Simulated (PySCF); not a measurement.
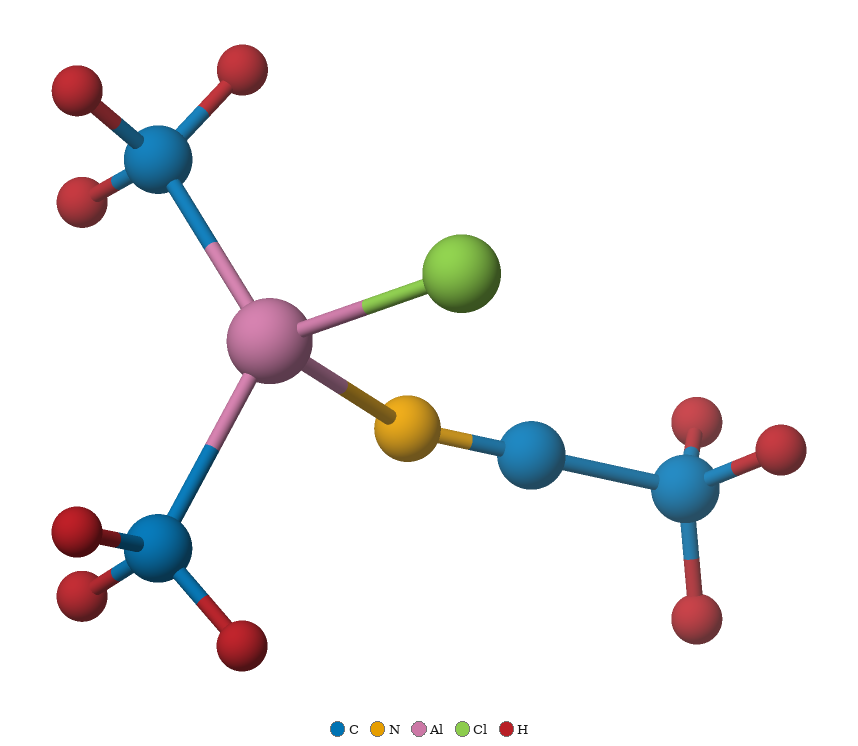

Computed geometry: GFN2-xTB optimisation. No frequency run is at hand to confirm it as a minimum. Level of theory: PBE0/def2-SVPD, gas phase (PySCF 2.14.0). Excitations: vertical, linear response.

Predict the main results.

The species is C4H9AlClN (`CC#[N+][Al-]([CH3])([CH3])[Cl]`).
- dipole moment: 7.59 D
- HOMO energy (Kohn–Sham orbital): −6.88 eV
- LUMO energy (Kohn–Sham orbital): −0.99 eV
- HOMO–LUMO gap: 5.89 eV
- mean static polarisability: 95.5 bohr³
- lowest vertical singlet excitation: 4.84 eV
- its oscillator strength: 0.000
- brightest of the 8 lowest singlets: 6.60 eV
- its oscillator strength: 0.07

The geometry is semi-empirical. Around Al such bond lengths and angles can be off by a tenth of an ångström or more and by several degrees, and values that hang on the shape move with them.

Time and hardware: the TDDFT PBE0/def2-SVPD run behind this (16 atoms in its input) needed 77 s on one thread of Arm Neoverse N1, with a peak memory of 0.89 GiB. The host was shared, so the time is rough.
